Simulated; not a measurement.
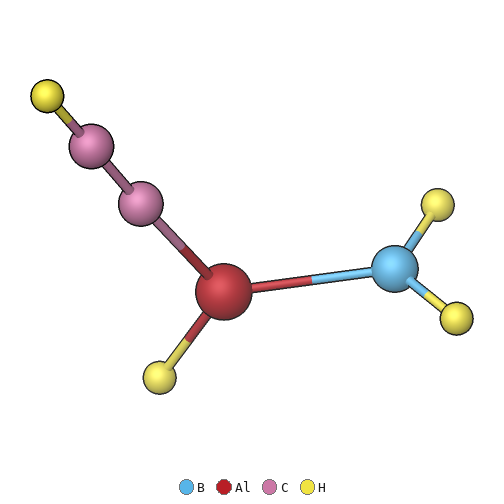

The picture shows a molecular structure as a ball-and-stick model. Every bond is drawn as one stick, whatever its order.

The computed structure is the end point of a PBE0-D4/def2-TZVP optimisation. No frequency run is at hand to confirm it as a minimum.

**Which formula does it have?**

C₂H₄AlB, 8 atoms: 2 carbon, 4 hydrogen, 1 aluminium and 1 boron.

**Give the symmetry (Schoenflies symbol).**

Cs.

The parts below concern this one geometry. Atoms keep their numbers from picture to picture.

## Geometry

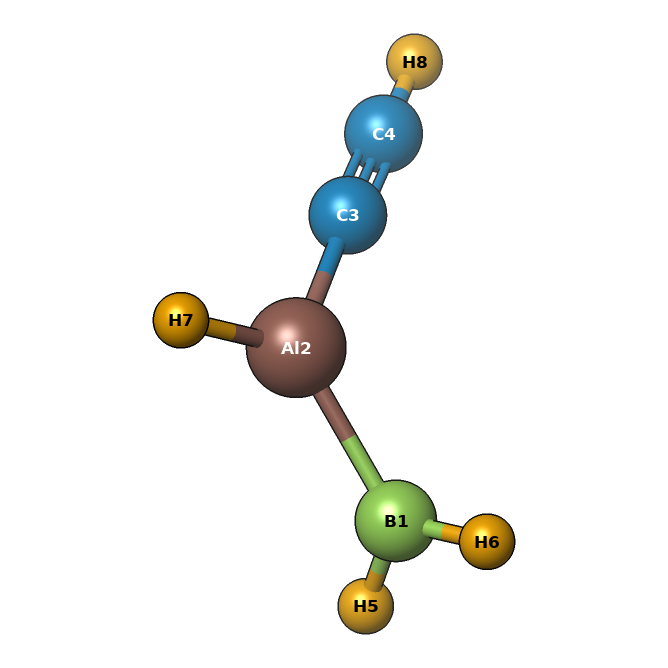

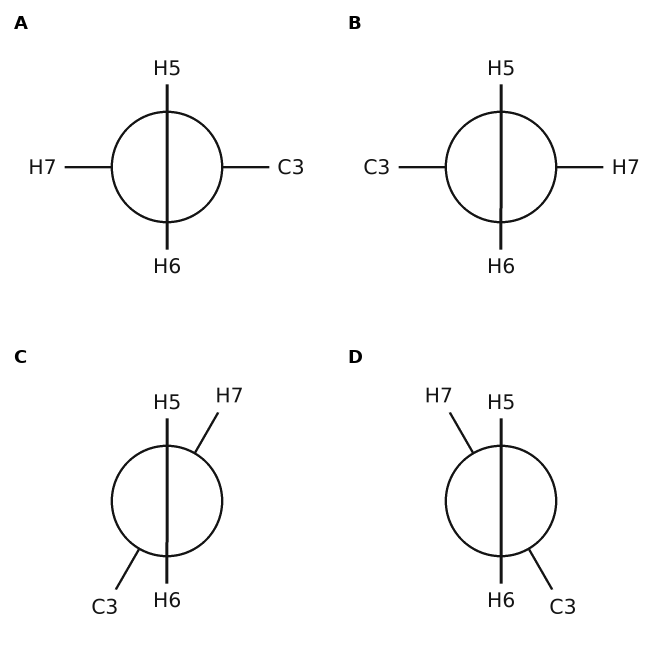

Depth is shown by fading: the farther an atom, the more it takes the colour of the background. Bonds that would overlap in a projection are set slightly apart. No frequency run is at hand to confirm it as a minimum.

**Which Newman projection shows the view along B1–Al2, with B1 in front?**

B. The torsion angle H5–B1–Al2–C3 is −90°, about perpendicular.

## Dipole moment

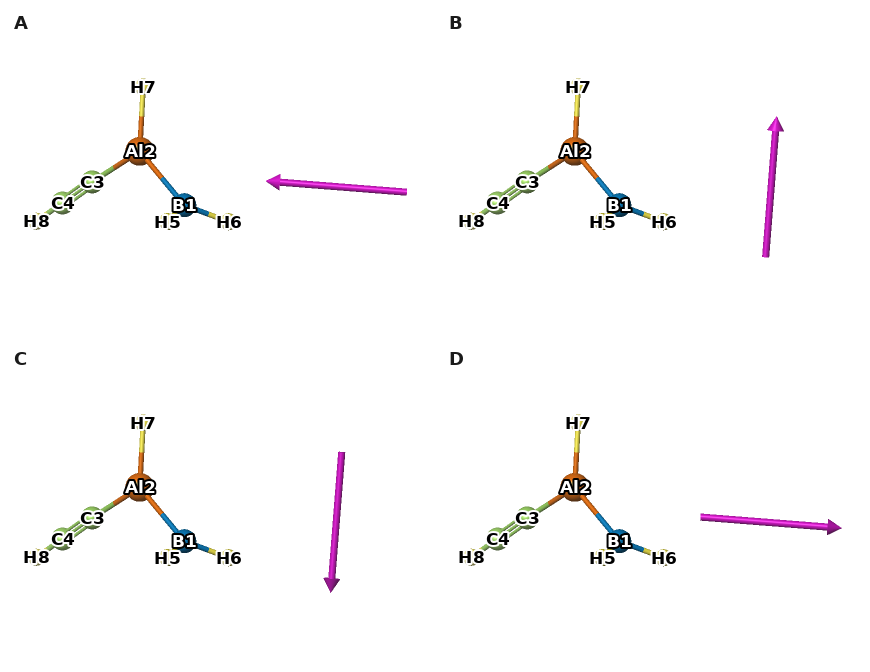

The same molecule four times, each with an arrow. No frequency run is at hand to confirm it as a minimum. Method: RKS PBE0-D4/def2-TZVP.

**Which arrow points along the dipole moment, from the negative to the positive end?**

C. The dipole moment is 0.48 D; it points from the side of H7 to the side of H8 (the outermost atoms at the two ends).

## Electronic properties

No frequency run is at hand to confirm it as a minimum. Properties computed with RKS PBE-D4/def2-TZVPP.

**Give the dispersion correction at this level.**

−12.3 kJ/mol.

## Charges

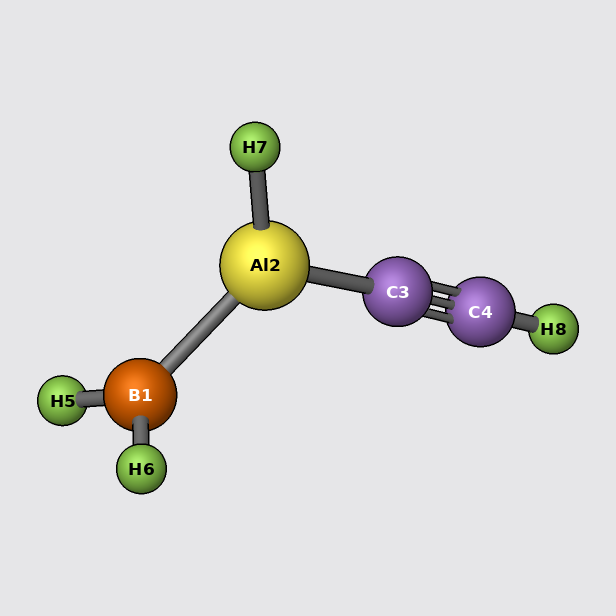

The questions are on Mulliken charges. No frequency run is at hand to confirm it as a minimum. Method: RKS PBE0-D4/def2-TZVP.

**Which atom carries the highest charge (most positive or least negative)?**

Al2 (0.37 e).

**And the lowest?**

C3 (−0.30 e).

List the Mulliken charges.

```
atom  value (e)
  B1      −0.11
 Al2       0.37
  C3      −0.30
  C4      −0.12
  H5       0.04
  H6       0.04
  H7      −0.09
  H8       0.18
```

Mulliken values depend strongly on the basis set and can even reverse the polarity of a bond.

Wall time of the runs with 8 atoms in the input: PBE-D4/def2-TZVPP, 1.6 s; PBE0-D4/def2-TZVP relaxation, 45 s. They ran on 2 threads of Arm Neoverse V2. Launch command: `dft run in.yaml --threads 2 --pin off --events-out ev --progress --plain --max-ram 4352MiB`. Each time covers all that its run computed. The hosts were shared, and the program was a development build.
